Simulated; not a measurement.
# Single-point calculation, with input and output: RuF₃

System: RuF₃ (4 atoms in the cell).
Method: DFT, PBE, dispersion d3bj, plane waves, PAW, spin-polarised.

The structure was built on a prototype by a generator; it need not be a known phase. Figures and captions count atoms from 1; the log counts them from 0 in places.

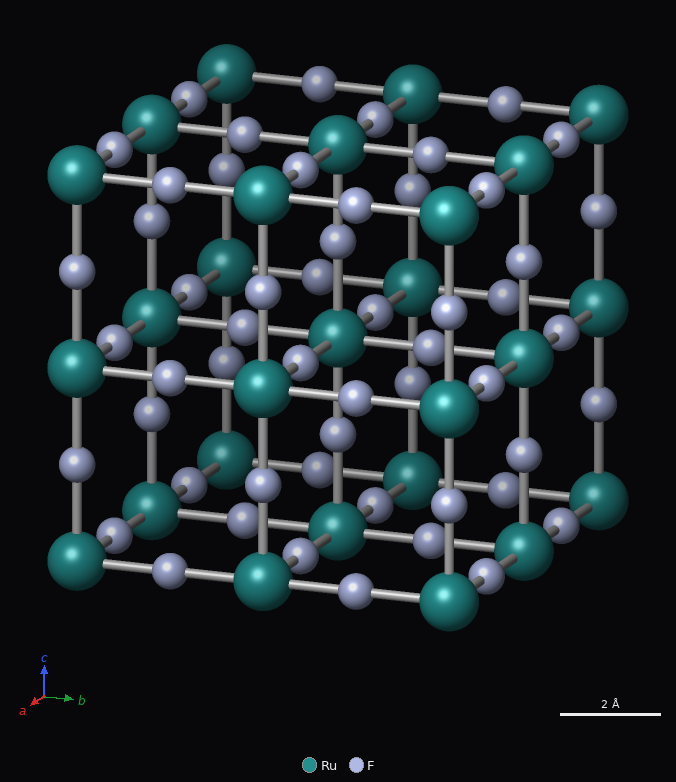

Figure 1. The structure (ball-and-stick view of the cell of the calculation, repeated 2 × 2 × 2, seen at an oblique angle). An atom can appear more than once, as a periodic image. Near neighbours in the periodic cell (some may lie outside the picture): Ru has 6 F at 2.01 Å; F has 2 Ru at 2.01 Å.

### Key numbers

- outcome: converged
- space group (tolerance 0.01 Å): Pm-3m (221)
- electrons treated: 37
- free energy: −8301.7135 eV
- Fermi energy: 4.559 eV
- net moment of the cell: 1.94 μB
- integrated absolute moment: 1.97 μB
- pressure: −0.97 GPa
- largest force (length of the vector): under 0.001 eV/Å
- hardware: 2 threads of Arm Neoverse V2, 24 GiB of memory available, shared host
- wall time: 27 s (CPU time 54 s)
- peak memory: 0.7 GiB

Settings chosen away from the usual ones: basis.ecutwfc = "600 eV", scf.n_extra_bands = 8, hamiltonian.dispersion = "d3bj".

### Input
```yaml
crystal:
  lattice:
    - [4.0277621223, 0.0, 0.0]
    - [0.0, 4.0277621223, 0.0]
    - [0.0, 0.0, 4.0277621223]
  atoms:
    - { symbol: Ru, position: [0.0, 0.0, 0.0], spin: 1.0 }
    - { symbol: F, position: [0.5, 0.0, 0.0] }
    - { symbol: F, position: [0.0, 0.0, 0.5] }
    - { symbol: F, position: [0.0, 0.5, 0.0] }
basis:
  ecutwfc: "600 eV"
  ecutrho_ratio: 4
kpoints:
  mp_grid: { grid: [8, 8, 8] }
hamiltonian:
  xc: pbe
  dispersion: d3bj
scf:
  occupations: { method: gaussian, width: 0.05 }
  n_extra_bands: 8
output:
  forces: true
  stress: true
  write_density: true
  write_potential: true
  elf: true
  volumetric_format: npy
magnetization:
  spin_polarized: true
```

Launched with:
```bash
dft run input.yaml --threads 2 --pin off --max-ram 2662MiB --backend cpu --events-out ev --progress --plain --runs-dir out
```

### What the program printed
```
scf.n_extra_bands = 8 over 19 filled bands (N_el = 37.0): the run solves 27 bands
Engine: dft, aarch64-unknown-linux-gnu
Pseudopotentials: kind: paw
Pseudopotential: Ru, paw, valence charge 16, recommended cutoff 420 eV (normal), Ru.paw
Pseudopotential: F, paw, valence charge 7, recommended cutoff 420 eV (normal), F.paw
Functional definition: PBE
  parameter kappa = 0.804
  parameter beta = 0.06672455060314922
  exchange = pbe_x(kappa = kappa, mu = beta*pi^2/3)
  correlation = pbe_c(beta = beta)
Crystal: 4 atoms, lattice volume = 65.342 Å³
Basis set: ecut = 600 eV, 2109 PW (Γ), exchange–correlation on 72×72×72 points (8 copies of the dense FFT grid, shifted against one another)
Bands: 27, of which v1, the nominal top of the filled ones, is band 19 counted from 1 (18 counted from 0)
Symmetry: 48 space group operations
Space group: Pm-3m (ITA 221), of the structure as read, at distance tolerance 4.0e-5 Å
Magnetic group: BNS 221.92 (UNI 1594), of the structure as read, at distance tolerance 4.0e-5 Å
k-points: 35 of 512
Non-local potential: Ru, projectors of the file, l = 0: 3, l = 1: 2, l = 2: 2, l = 3: 1
Non-local potential: F, projectors of the file, l = 0: 2, l = 1: 2, l = 2: 1
PAW form: soft (Blöchl's): semilocal exchange-correlation on the pseudo side does not see the compensation charge
PAW one-centre angular grid: Ru, 590 points (default); XC on 64 Gauss nodes
PAW one-centre angular grid: F, 110 points (default); XC on 64 Gauss nodes
Initial density: superposition of atomic densities (chi_scale 0.1, normalization cell, long waves kept (reshape's long-wave potential 0.03 eV rms))
Starting moments: Σ|m| = 1 μB on 1 of 4 sites
Initial wavefunctions: pseudopotential atomic-orbital guess
Functional: x = pbe(κ = 0.804, μ = 0.2195149727645171), c = pbe(β = 0.06672455060314922)
SCF iter   1: F=—  HF=-8302.921517 eV  |F-HF|=—  |Δ(HF+E_count)|=         —  Δρ=7.34e-2 (↑7.34e-2 ↓5.50e-2)  dr2=6.40e0  dr2_m=4.32e-1  M=1.941 μB ∫|m|=1.944 μB  β_m=0.30  ethr=3.10e-3  ⟨swp⟩=6.1  Hψ=8666  notcnv=0  defer=1
Mixer restart at iter 1: flushing history
preconditioner: auto → none  [metal: Δε(μ)=0.016 eV  Ē_g=16.314 eV  σ=0.050 eV  W_gap=0.17  n_scr=18 (ndim 8)  ℏωp=24.7 eV  f_vac=0.276  D(μ)=5.32/eV (n_scr^D=80)  sad-step TF]
SCF iter   2: F=—  HF=-8301.705886 eV  |F-HF|=—  |Δ(HF+E_count)|=    1.22e0  Δρ=4.45e-2 (↑4.45e-2 ↓2.43e-2)  dr2=1.24e0  dr2_m=2.31e-1  M=1.935 μB ∫|m|=1.941 μB  β_m=0.42  ethr=3.10e-3  ⟨swp⟩=3.1  Hψ=3889  notcnv=0  defer=217
SCF iter   3: F=—  HF=-8301.590315 eV  |F-HF|=—  |Δ(HF+E_count)|=   1.16e-1  Δρ=1.51e-2 (↑1.51e-2 ↓1.23e-2)  dr2=6.43e-2  dr2_m=4.34e-2  M=1.933 μB ∫|m|=1.943 μB  β_m=0.53  ethr=3.10e-3  ⟨swp⟩=2.0  Hψ=2904  notcnv=0  defer=225
SCF iter   4: F=—  HF=-8301.693435 eV  |F-HF|=—  |Δ(HF+E_count)|=   1.03e-1  Δρ=3.84e-3 (↑3.76e-3 ↓3.84e-3)  dr2=7.43e-3  dr2_m=3.80e-3  M=1.936 μB ∫|m|=1.953 μB  β_m=0.60  ethr=1.74e-4  ⟨swp⟩=2.0  Hψ=3277  notcnv=0  defer=225
SCF iter   5: F=—  HF=-8301.713294 eV  |F-HF|=—  |Δ(HF+E_count)|=   1.99e-2  Δρ=9.37e-4 (↑4.15e-4 ↓9.37e-4)  dr2=8.39e-4  dr2_m=1.34e-4  M=1.940 μB ∫|m|=1.959 μB  β_m=0.80  ethr=2.01e-5  ⟨swp⟩=2.2  Hψ=3503  notcnv=0  defer=225
SCF iter   6: F=—  HF=-8301.713863 eV  |F-HF|=—  |Δ(HF+E_count)|=   5.69e-4  Δρ=3.36e-4 (↑3.36e-4 ↓3.25e-4)  dr2=3.14e-4  dr2_m=2.85e-6  M=1.943 μB ∫|m|=1.964 μB  β_m=0.75  ethr=2.27e-6  ⟨swp⟩=2.2  Hψ=3276  notcnv=0  defer=225
SCF iter   7: F=—  HF=-8301.713836 eV  |F-HF|=—  |Δ(HF+E_count)|=   2.71e-5  Δρ=9.87e-5 (↑8.30e-5 ↓9.87e-5)  dr2=2.37e-5  dr2_m=1.88e-7  M=1.943 μB ∫|m|=1.963 μB  β_m=0.88  ethr=8.48e-7  ⟨swp⟩=1.9  Hψ=2080  notcnv=0  defer=225
SCF iter   8: F=—  HF=-8301.713501 eV  |F-HF|=—  |Δ(HF+E_count)|=   3.35e-4  Δρ=2.38e-5 (↑2.38e-5 ↓1.09e-5)  dr2=4.00e-7  dr2_m=6.02e-8  M=1.943 μB ∫|m|=1.963 μB  β_m=0.94  ethr=6.40e-8  ⟨swp⟩=2.2  Hψ=3080  notcnv=0  defer=225
SCF iter   9: F=—  HF=-8301.713501 eV  |F-HF|=—  |Δ(HF+E_count)|=   8.42e-8  Δρ=5.55e-6 (↑5.55e-6 ↓4.17e-6)  dr2=5.52e-9  dr2_m=8.56e-9  M=1.943 μB ∫|m|=1.963 μB  β_m=0.97  ethr=1.08e-9  ⟨swp⟩=2.0  Hψ=3091  notcnv=0  defer=225
SCF iter  10: F=-8301.713501 eV  HF=-8301.713501 eV  |F-HF|=1.11e-10  |Δ(HF+E_count)|=   3.14e-9  Δρ=1.06e-6 (↑1.06e-6 ↓5.18e-7)  dr2=4.54e-10  dr2_m=1.70e-10  M=1.943 μB ∫|m|=1.963 μB  ethr=1.49e-11  ⟨swp⟩=11.0  Hψ=12147  notcnv=0
SCF 1 converged in 10 iterations: F = -8301.713501 eV  dr2 = 4.54e-10
  greatest PAW one-centre occupation: 1.000 electrons in one spin orbital (limit 2), on the Ru atom at site 0 (counted from 0), in its partial waves of l = 0
Initial density: read from a saved state, or passed on in memory by an earlier SCF of this step, an earlier step, the calling program or the single point that the run made first
Starting moments: Σ|m| = 1 μB on 1 of 4 sites; this step starts from the density that it was given
Initial wavefunctions: those read from a saved state, or passed on in memory by an earlier step or the calling program
iter 1 solved again at ethr=1.23e-12 eV; its pass at ethr=2.70e-6 eV (dr2=4.54e-10 eV) is discarded
SCF iter   1: F=—  HF=-8301.713501 eV  |F-HF|=—  |Δ(HF+E_count)|=         —  Δρ=1.06e-6 (↑1.06e-6 ↓5.18e-7)  dr2=4.54e-10  dr2_m=1.70e-10  M=1.943 μB ∫|m|=1.963 μB  ethr=1.23e-12  ⟨swp⟩=1.0  Hψ=9375  notcnv=0
preconditioner: auto → none  [metal: Δε(μ)=0.005 eV  Ē_g=16.774 eV  σ=0.050 eV  W_gap=0.06  n_scr=18 (ndim 8)  ℏωp=24.7 eV  f_vac=0.325  D(μ)=5.30/eV (n_scr^D=80)]
SCF iter   2: F=—  HF=-8301.636563 eV  |F-HF|=—  |Δ(HF+E_count)|=   7.69e-2  Δρ=2.68e-3 (↑2.68e-3 ↓1.61e-3)  dr2=1.20e-2  dr2_m=6.93e-4  M=0.233 μB ∫|m|=0.240 μB  ethr=2.70e-6  ⟨swp⟩=1.0  Hψ=9783  notcnv=0
SCF iter   3: F=—  HF=-8301.699973 eV  |F-HF|=—  |Δ(HF+E_count)|=   6.34e-2  Δρ=1.36e-3 (↑1.36e-3 ↓1.01e-3)  dr2=3.35e-4  dr2_m=6.39e-4  M=1.435 μB ∫|m|=1.456 μB  ethr=2.70e-6  ⟨swp⟩=1.5  Hψ=5785  notcnv=0
SCF iter   4: F=—  HF=-8301.713499 eV  |F-HF|=—  |Δ(HF+E_count)|=   1.35e-2  Δρ=7.62e-5 (↑5.19e-5 ↓7.62e-5)  dr2=1.38e-6  dr2_m=2.08e-6  M=1.942 μB ∫|m|=1.962 μB  ethr=2.70e-6  ⟨swp⟩=1.0  Hψ=4547  notcnv=0
an SCF towards the filling of the open d shells in which the orbitals that avoid the neighbouring atoms hold both spins ahead of the others, with the run's symmetry operations kept, reached no lower state that the run goes on to. This is no proof of a minimum
SCF converged after 10 iterations
Magnetization: 1.9429 μB (19.4715 up, 17.5285 down)
Absolute magnetization: 1.9655 μB (∫|ρ↑−ρ↓|, with the PAW one-centre terms)
Spin contamination: 0.0045 ħ² per cell (⟨S²⟩ above its minimum at these occupations)
Per-site moments (μB) at R_I (Å): [(1.2678703236752626, 0.8307259377243752), (0.0867396679966403, 0.8307259377243752), (0.08673966799664004, 0.8307259377243752), (0.08673966799664018, 0.8307259377243752)]
Free energy (F): -8301.713501 eV
Harris-Foulkes:  -8301.713501 eV  (|F-HF|=1.11e-10)
Internal energy: -8301.706881 eV  (E = F + TS)
E sigma→0 (E₀):  -8301.710191 eV
Entropy (-TS):   -0.006620 eV (-1.655 meV/atom)
Fermi energy:    4.559470 eV
--- Per-component energies (eV) ---
  E_band       = -493.753472
  E_kinetic    = 1123.917539
  E_local      = -4855.659418  (includes V_loc(G=0)·N_el)
  E_nonlocal   = 569.298842
  E_hartree    = 1813.570393
  E_xc         = -423.846511
  E_vxc        = -537.804981  (∫ρ·V_xc dr)
  E_paw        = -4063.320990  (= ΣΔE_a)
  E_vpaw       = -420.646993  (= ΣTr[D̂ρ^β])
  E_aug_tail   = 0.001384  (compensation charges beyond the density's cutoff)
  E_ewald      = -2465.313997
  E_disp       = -0.354123  (pairwise vdW)
  E_smearing   = -0.006620  (= −TS)
  E_closure    = -0.000000  (closes the sum)
  Σ components = -8301.713501   (vs F -8301.713501, Δ=0.00e0)
--- Forces (eV/Å), atoms counted from 1 ---
  atom   1  Ru     0.00000000    -0.00000000    -0.00000000
  atom   2  F     -0.00000000    -0.00000000     0.00000000
  atom   3  F      0.00000000     0.00000000     0.00000000
  atom   4  F      0.00000000     0.00000000     0.00000000
  max |Σ_I F_I| component: 2.16e-29 eV/Å
--- Stress (GPa, compression-positive) ---
       -0.970646      -0.000000       0.000000
       -0.000000      -0.970646      -0.000000
        0.000000      -0.000000      -0.970646
  P = ⅓ Tr σ = -0.9706 GPa (-9.706 kbar)
--- Band table (eV; the first three rows and the last of 70) ---
  k-point 0 ↑: bands = ["-69.6473", "-39.6670", "-39.6670", "-39.6670", "-19.8564", "-19.5129", "-19.5129", "-1.8840", "-1.8840", "-1.8840", "-0.2011", "-0.2011", "-0.2011", "-0.1281", "-0.1281", "-0.1281", "2.1600", "2.1600", "2.1600", "3.6401", "3.6401", "8.2132", "15.2205", "17.1888", "17.1888", "17.3536", "17.3536"]
  k-point 1 ↑: bands = ["-69.6473", "-39.6704", "-39.6669", "-39.6669", "-19.8307", "-19.5122", "-19.4887", "-2.2279", "-1.8702", "-1.8702", "-0.3766", "-0.3544", "-0.3544", "-0.1617", "-0.1617", "-0.1437", "2.1623", "2.4004", "2.4004", "3.6413", "4.1188", "8.4482", "14.9025", "16.3645", "17.3347", "17.4029", "17.4029"]
  k-point 2 ↑: bands = ["-69.6472", "-39.6786", "-39.6667", "-39.6667", "-19.7813", "-19.5107", "-19.4150", "-3.0064", "-1.8280", "-1.8280", "-0.7206", "-0.7206", "-0.5999", "-0.1810", "-0.1629", "-0.1629", "2.1681", "2.8926", "2.8926", "3.6443", "4.9857", "9.1353", "13.8432", "16.5224", "17.5664", "17.5664", "17.7137"]
  k-point 34 ↓: bands = ["-68.3980", "-38.3778", "-38.3778", "-38.3778", "-19.1067", "-19.1067", "-19.1067", "-3.6772", "-3.6772", "-3.5187", "-1.9170", "-1.9170", "-1.9170", "0.6414", "0.6414", "0.6414", "5.3255", "5.3255", "5.3255", "8.6056", "8.6056", "12.9300", "15.2758", "15.2758", "15.2758", "16.2553", "16.2553"]
```

### File v_z.tsv
```
# z_ang	v_es[eV]	v_tot_up[eV]	v_tot_dn[eV]
# format = dft-planar-average/11
# xc	pbe
# density_cutoff_ev	2400
# datasets	Ru=:simpson_from_first_knot:soft	F=:simpson_from_first_knot:soft
# lattice	4.027762122	0.000000000	0.000000000
# lattice	0.000000000	4.027762122	0.000000000
# lattice	0.000000000	0.000000000	4.027762122
# sites	4
# site	44	0.000000000	0.000000000	0.000000000
# site	9	2.013881061	0.000000000	0.000000000
# site	9	0.000000000	0.000000000	2.013881061
# site	9	0.000000000	2.013881061	0.000000000
0.000000	-1.165213e1	-2.562132e1	-2.535443e1
0.111882	-1.105400e1	-2.490017e1	-2.462883e1
0.223765	-9.295481e0	-2.279380e1	-2.249102e1
0.335647	-6.600922e0	-1.946799e1	-1.914580e1
0.447529	-3.327608e0	-1.530766e1	-1.496362e1
0.559411	1.688199e-1	-1.068950e1	-1.034927e1
0.671294	3.314059e0	-6.310208e0	-5.979870e0
0.783176	5.409317e0	-3.015833e0	-2.726049e0
0.895058	6.686983e0	-6.639705e-1	-3.785774e-1
1.006941	7.590438e0	9.853176e-1	1.272517e0
1.118823	8.180923e0	2.178738e0	2.240869e0
1.230705	8.615286e0	3.059645e0	2.983667e0
1.342587	8.707936e0	3.235258e0	3.174367e0
1.454470	8.318011e0	2.735711e0	2.695517e0
1.566352	7.716543e0	1.936887e0	1.925184e0
1.678234	7.125490e0	1.108830e0	1.114725e0
1.790116	6.643126e0	4.771175e-1	5.024212e-1
1.901999	6.358976e0	6.989066e-2	1.160260e-1
2.013881	6.273229e0	-1.003797e-1	-2.886121e-2
2.125763	6.358976e0	6.989066e-2	1.160260e-1
2.237646	6.643126e0	4.771175e-1	5.024212e-1
2.349528	7.125490e0	1.108830e0	1.114725e0
2.461410	7.716543e0	1.936887e0	1.925184e0
2.573292	8.318011e0	2.735711e0	2.695517e0
2.685175	8.707936e0	3.235258e0	3.174367e0
2.797057	8.615286e0	3.059645e0	2.983667e0
2.908939	8.180923e0	2.178738e0	2.240869e0
3.020822	7.590438e0	9.853176e-1	1.272517e0
3.132704	6.686983e0	-6.639705e-1	-3.785774e-1
3.244586	5.409317e0	-3.015833e0	-2.726049e0
3.356468	3.314059e0	-6.310208e0	-5.979870e0
3.468351	1.688199e-1	-1.068950e1	-1.034927e1
3.580233	-3.327608e0	-1.530766e1	-1.496362e1
3.692115	-6.600922e0	-1.946799e1	-1.914580e1
3.803998	-9.295481e0	-2.279380e1	-2.249102e1
3.915880	-1.105400e1	-2.490017e1	-2.462883e1
```

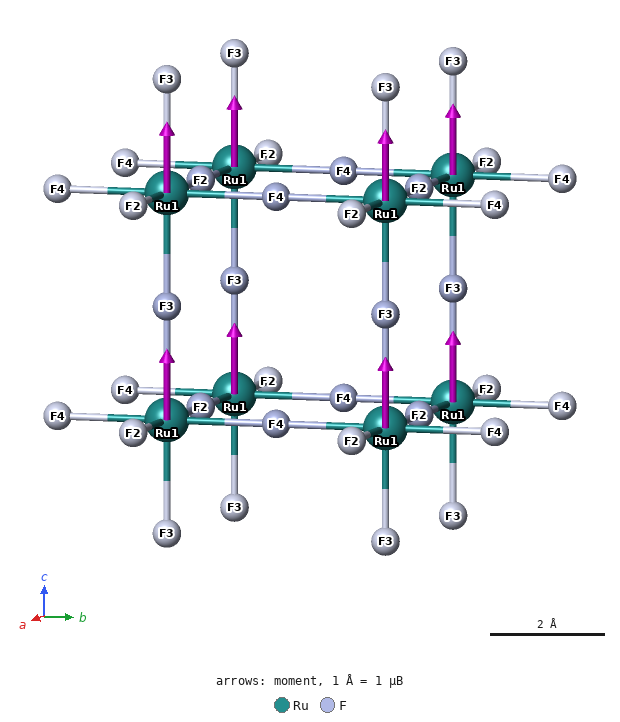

Figure 2. Magnetic moments of the sites as pink arrows (ball-and-stick view of the cell of the calculation, seen slightly off an axis; neighbours outside the cell are drawn fainter; atoms are numbered from 1 in the order of the input); small moments hardly show. The run is collinear, so the axis drawn is arbitrary. Site moments: Ru1 (1.27 μB); all 3 F atoms (0.09 μB). They are counted near the atoms and needn't add up to the moment of the cell.

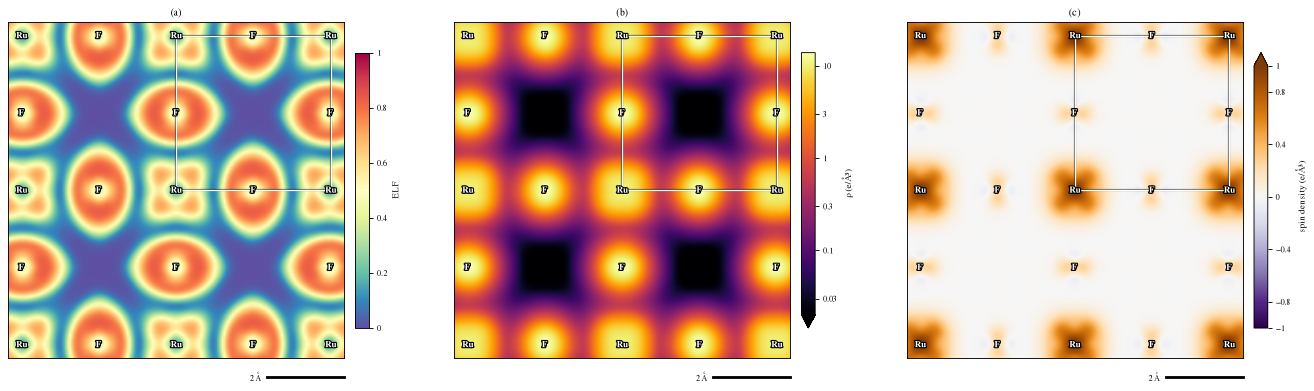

Figure 3. (a) ELF; (b) valence charge density (pseudo); (c) spin density (up minus down) on the (001) plane of the conventional cell. Ru–F (2.01 Å): the density is about 0.63 e/Å³ at the midpoint; the ELF peaks at about 0.80 in the valence shell of F, 0.6 Å from its nucleus, and drops to about 0.10 between the two atoms (a polar contact without a shared pair, in a metal). Away from the nuclei the density in this plane falls to 0.008 e/Å³ at its lowest. The strong features right at Ru lie inside the PAW spheres (semicore, d or f shells) and say nothing about bonding. The cell of the calculation (4 atoms) carries 1.9 μB net. Core electrons are frozen (PAW), so the fields are smoothed inside the atomic spheres.

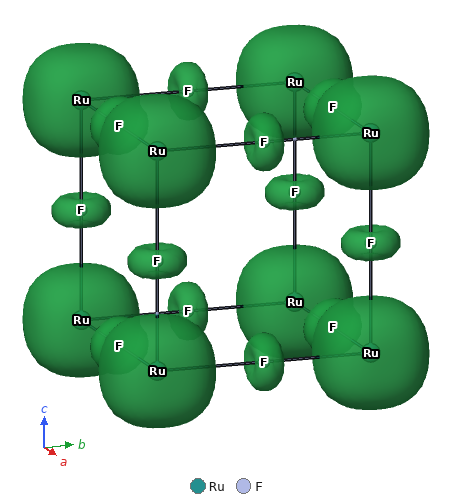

Figure 4. Isosurfaces of the spin density (up minus down) at +0.08 (green) and −0.08 e/Å³ (red), seen slightly off an axis. Sticks mark near contacts. The outline is the cell set on symmetry axes. The cell of the calculation (4 atoms) carries 1.9 μB net. Only one sign reaches the isovalue.

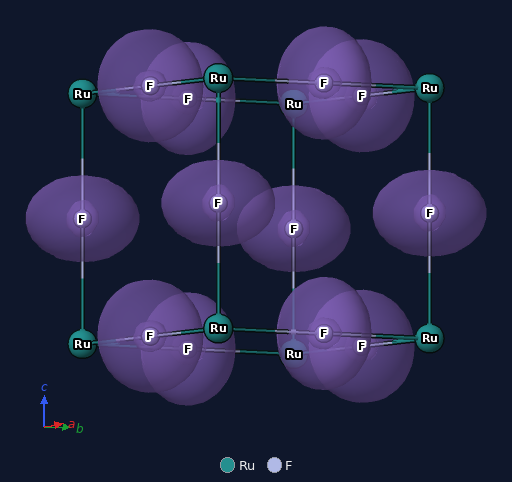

Figure 5. Isosurface of the ELF at 0.65 (purple), seen at an oblique angle. Core shells and regions of very low density are left out. Sticks mark near contacts. The outline is the cell set on symmetry axes. Profiles from the grid: Ru–F (2.01 Å): the ELF peaks at about 0.80 in the valence shell of F, 0.6 Å from its nucleus, and drops to about 0.10 between the two atoms (a polar contact without a shared pair, in a metal).
